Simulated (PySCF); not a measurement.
# C4H4FNSe: what the fields show

```yaml
atoms:
  - { symbol: C, position_ang: [-1.9903, -0.0197, 0.1057] }
  - { symbol: C, position_ang: [-0.5103, 0.0303, 0.0412] }
  - { symbol: N, position_ang: [0.2309, -0.9431, -0.3119] }
  - { symbol: C, position_ang: [1.5619, -0.6966, -0.3128] }
  - { symbol: C, position_ang: [1.9253, 0.5538, 0.0641] }
  - { symbol: F, position_ang: [3.1721, 1.0125, 0.1390] }
  - { symbol: Se, position_ang: [0.4616, 1.6380, 0.4941] }
  - { symbol: H, position_ang: [-2.3182, -1.0462, -0.0348] }
  - { symbol: H, position_ang: [-2.3450, 0.3494, 1.0667] }
  - { symbol: H, position_ang: [-2.4249, 0.6021, -0.6769] }
  - { symbol: H, position_ang: [2.2423, -1.4778, -0.6003] }
```

Geometry: GFN2-xTB.

Theory: CAM-B3LYP/def2-SVPD, SCF density, gas phase in PySCF.

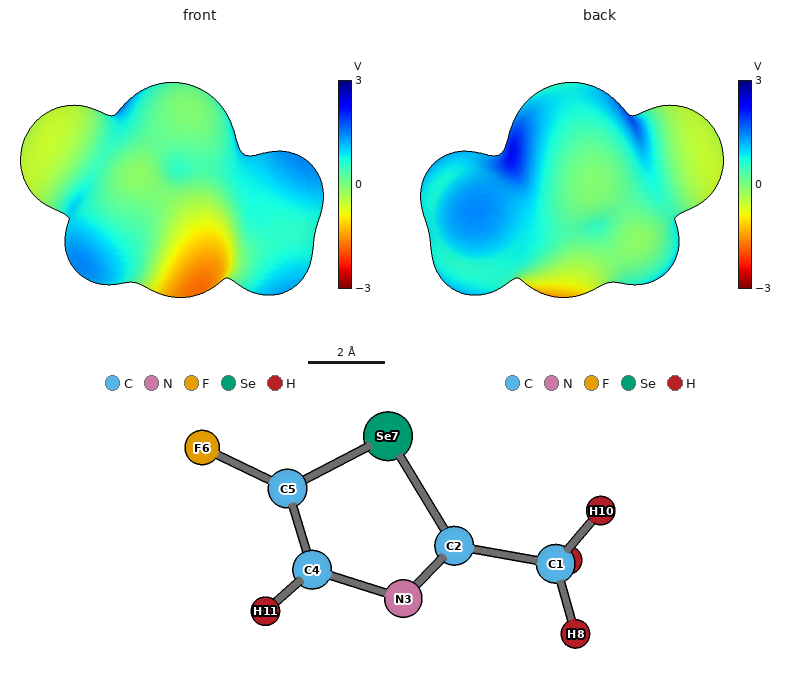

Figure 1. The electrostatic potential painted on the density surface at 0.004 e/bohr³, seen from the front and from behind; the colour scale runs from red (negative) to blue (positive). The bare structure is drawn below in the same view.

**Where is the surface potential most negative and most positive?**

The most negative region (about −1.7 V, or −39 kcal/mol for a unit charge) lies over N3, the most positive (about +2.1 V, or +48 kcal/mol for a unit charge) over C1 and Se7. N3 is a likely acceptor of a hydrogen bond.

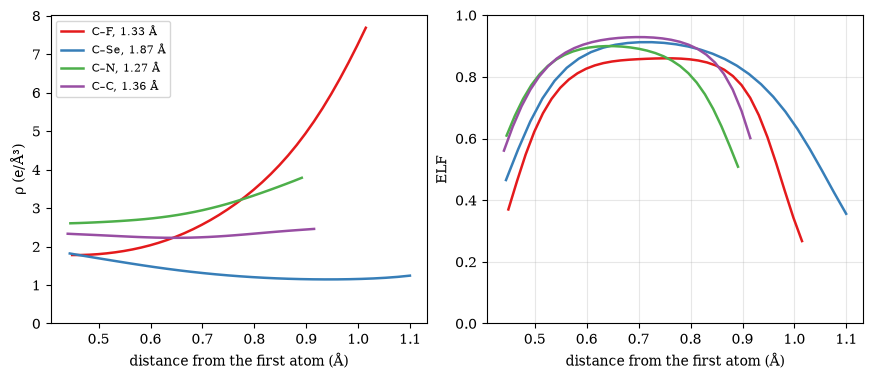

Figure 2. Electron density and electron localisation function along straight lines between neighbouring atoms. The curves leave out the atomic cores.

**What kind of bonding do the profiles show?**

C–F (1.33 Å): ρ at the midpoint is about 2.3 e/Å³; the ELF peaks at about 0.85 between the atoms, as expected for a polar covalent bond.
C–Se (1.87 Å): the density is about 1.1 e/Å³ at the midpoint; the ELF peaks at about 0.90 between the atoms; localised, covalent bonding.
C–N (1.27 Å): ρ is about 2.8 e/Å³ halfway; the ELF peaks at about 0.90 between the atoms; a covalent bond.
C–C (1.36 Å): the density is about 2.2 e/Å³ at the midpoint; the ELF peaks at about 0.95 between the atoms; a covalent bond.

Run time: the TDDFT CAM-B3LYP/def2-SVPD run behind this (11 atoms in its input) took 66 s (wall time) on one thread of Intel Xeon at 2.7 GHz, with a peak memory of 0.86 GiB. The host was shared, so the time is rough.
